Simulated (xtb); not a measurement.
**GFN1-xTB (etemp 1 K) run of singlet [C3H4F3]+**

Aim: the solvation energy at fixed shape (GBSA, acetone) of singlet [C3H4F3]+ at GFN1-xTB (etemp 1 K), from 2 runs. 

Program for the calculation: xtb 6.7.1.

5 further runs of the same task are left out: 1 that didn't finish, 4 set aside as unsound or not needed.

## Step 1: The system as given

[C3H4F3]+: 10 atoms, total charge +1, spin state singlet. As SMILES of the parent species, `C[CH]C(F)(F)F`. The coordinates come from a GFN2-xTB relaxation. That shape belongs to the parent species and isn't relaxed for this state.

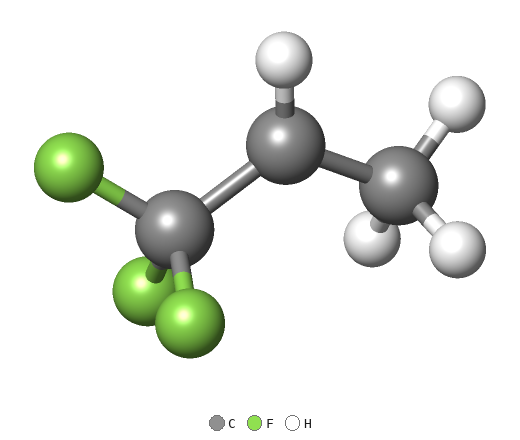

The structure, seen from a chosen angle (carbon grey, fluorine green, hydrogen white).

## Step 2: The energy at GFN1-xTB (etemp 1 K)

.CHRG reads:

```
1
```

.UHF reads:

```
0
```

mol.coord reads:

```
$coord
      0.100760196965     -2.035972029411      1.446207403176  c
      1.169589293053      0.038229159501     -0.052061954733  c
     -0.502251409403      1.810886750706     -1.398076078782  c
     -2.493625902272      0.673838541519     -2.504548519273  f
      0.706077269205      3.107352255767     -3.209869898028  f
     -1.539994510741      3.595411821974      0.147077384280  f
      1.508303803631     -3.493782350992      1.781652687558  h
     -1.554602093685     -2.839030043332      0.517955033499  h
     -0.541860068975     -1.350814028405      3.298290183399  h
      3.147584524960      0.493879922671     -0.026607343835  h
$end
```

Launch:

```console
$ xtb --gfn 1 --etemp 1 --iterations 50 --scc --dipole -- mol.coord > xtb.out 2> xtb.err
```

What it wrote:

```text
* xtb version 6.7.1
[...]
          :  # basis functions                  32          :
[...]
          :  # electrons                        36          :
[...]
          :  Hamiltonian                  GFN1-xTB          :
[...]
          :  net charge                          1          :
          :  unpaired electrons                  0          :
[...]
   *** convergence criteria satisfied after 11 iterations ***
[...]
         ::                     SUMMARY                     ::
         :::::::::::::::::::::::::::::::::::::::::::::::::::::
         :: total energy             -23.321229871084 Eh    ::
         :: gradient norm              0.106827583087 Eh/a0 ::
         :: HOMO-LUMO gap              1.848851047079 eV    ::
         ::.................................................::
         :: SCC energy               -23.447807944805 Eh    ::
         :: -> electrostatic           0.209679028557 Eh    ::
         :: repulsion energy           0.129102203536 Eh    ::
         :: dispersion energy         -0.002524129815 Eh    ::
         :: halogen bond corr.         0.000000000000 Eh    ::
         :: add. restraining           0.000000000000 Eh    ::
         :: total charge               1.000000000000 e     ::
         :::::::::::::::::::::::::::::::::::::::::::::::::::::
[...]
        18        2.0000           -0.7591597             -20.6578 (HOMO)
        19                         -0.6912157             -18.8089 (LUMO)
[...]
     #   Z sym  total        # sym  WBO       # sym  WBO       # sym  WBO
 ---------------------------------------------------------------------------
     1   6 c    3.965 --     2 c    1.327     7 h    0.934     8 h    0.898
                             9 h    0.771
     2   6 c    3.607 --     1 c    1.327     3 c    0.984    10 h    0.946
                             9 h    0.147
     3   6 c    3.834 --     2 c    0.984     5 f    0.966     4 f    0.949
                             6 f    0.921
     4   9 f    1.108 --     3 c    0.949
     5   9 f    1.119 --     3 c    0.966
     6   9 f    1.127 --     3 c    0.921
     7   1 h    0.977 --     1 c    0.934
     8   1 h    0.974 --     1 c    0.898
     9   1 h    0.945 --     1 c    0.771     2 c    0.147
    10   1 h    0.972 --     2 c    0.946
[...]
          | TOTAL ENERGY              -23.321229871084 Eh   |
          | GRADIENT NORM               0.106827583087 Eh/α |
          | HOMO-LUMO GAP               1.848851047079 eV   |
           -------------------------------------------------
[...]
```

Standard error:

```text
normal termination of xtb
```

It took 0.049 s on 1 thread of Intel Xeon Platinum 8488C (Sapphire Rapids), shared host.

## Step 3: A single-point energy at GFN1-xTB (GBSA acetone, etemp 1 K)

xtb.inp reads:

```
$chrg 1
$spin 0
$end
```

coord reads:

```
$coord
      0.100760196965     -2.035972029411      1.446207403176  c
      1.169589293053      0.038229159501     -0.052061954733  c
     -0.502251409403      1.810886750706     -1.398076078782  c
     -2.493625902272      0.673838541519     -2.504548519273  f
      0.706077269205      3.107352255767     -3.209869898028  f
     -1.539994510741      3.595411821974      0.147077384280  f
      1.508303803631     -3.493782350992      1.781652687558  h
     -1.554602093685     -2.839030043332      0.517955033499  h
     -0.541860068975     -1.350814028405      3.298290183399  h
      3.147584524960      0.493879922671     -0.026607343835  h
$end
```

Launch:

```console
$ xtb coord --gbsa acetone --gfn 1 --etemp 1 --iterations 50 -I xtb.inp --dipole --parallel 1 > xtb.out 2> xtb.err
```

What it wrote (excerpt; [...] marks lines left out):

```text
* xtb version 6.7.1
[...]
      * Solvation model:               GBSA
        Solvent                        acetone
[...]
        Solvent mass                       5.8080E+01 g/mol
[...]
          :  # basis functions                  32          :
[...]
          :  # electrons                        36          :
[...]
          :  Hamiltonian                  GFN1-xTB          :
[...]
          :  net charge                          1          :
          :  unpaired electrons                  0          :
[...]
   *** convergence criteria satisfied after 11 iterations ***
[...]
         ::                     SUMMARY                     ::
         :::::::::::::::::::::::::::::::::::::::::::::::::::::
         :: total energy             -23.428485481519 Eh    ::
         :: total w/o Gsasa/hb       -23.426650035510 Eh    ::
         :: gradient norm              0.097688852680 Eh/a0 ::
         :: HOMO-LUMO gap              2.220779696928 eV    ::
         ::.................................................::
         :: SCC energy               -23.555063555240 Eh    ::
         :: -> electrostatic           0.223294107933 Eh    ::
         :: -> Gsolv                  -0.110025702912 Eh    ::
         ::    -> Gelec               -0.108190256904 Eh    ::
         ::    -> Gsasa               -0.002069796742 Eh    ::
         ::    -> Ghb                 -0.001946551542 Eh    ::
         ::    -> Gshift               0.002180902275 Eh    ::
         :: repulsion energy           0.129102203536 Eh    ::
         :: dispersion energy         -0.002524129815 Eh    ::
         :: halogen bond corr.         0.000000000000 Eh    ::
[...]
        18        2.0000           -0.5833117             -15.8727 (HOMO)
        19                         -0.5016995             -13.6519 (LUMO)
[...]
          | TOTAL ENERGY              -23.428485481519 Eh   |
          | GRADIENT NORM               0.097688852680 Eh/α |
          | HOMO-LUMO GAP               2.220779696928 eV   |
           -------------------------------------------------
[...]
```

Standard error:

```text
normal termination of xtb
```

Run time: 0.053 s. Hardware: 1 thread of Intel Xeon Platinum 8488C (Sapphire Rapids), shared host.

## Step 4: What came out

Level: GFN1-xTB (etemp 1 K).

| quantity | value |
| --- | --- |
| gas phase: total energy | -23.32123 Eh |
| gas phase: HOMO energy | -20.66 eV |
| gas phase: LUMO energy | -18.81 eV |
| gas phase: HOMO–LUMO gap | 1.85 eV |
| gas phase: dispersion energy | -6.63 kJ/mol |
| GBSA, acetone: total energy | -23.42849 Eh |
| GBSA, acetone: HOMO energy | -15.87 eV |
| GBSA, acetone: LUMO energy | -13.65 eV |
| GBSA, acetone: HOMO–LUMO gap | 2.22 eV |
| GBSA, acetone: dispersion energy | -6.63 kJ/mol |
| GBSA, acetone: solvent term in the energy | -288.9 kJ/mol |
| energy change from gas to solvent at fixed shape | -2.919 eV |

What this shows: The solvent model (GBSA, acetone) lowers the energy by 2.92 eV (−67 kcal/mol) at the same shape. Mulliken charges (gas phase) run from -0.19 on F4 to +0.64 on C3. Mulliken charges (GBSA, acetone) run from -0.21 on F4 to +0.66 on C3.
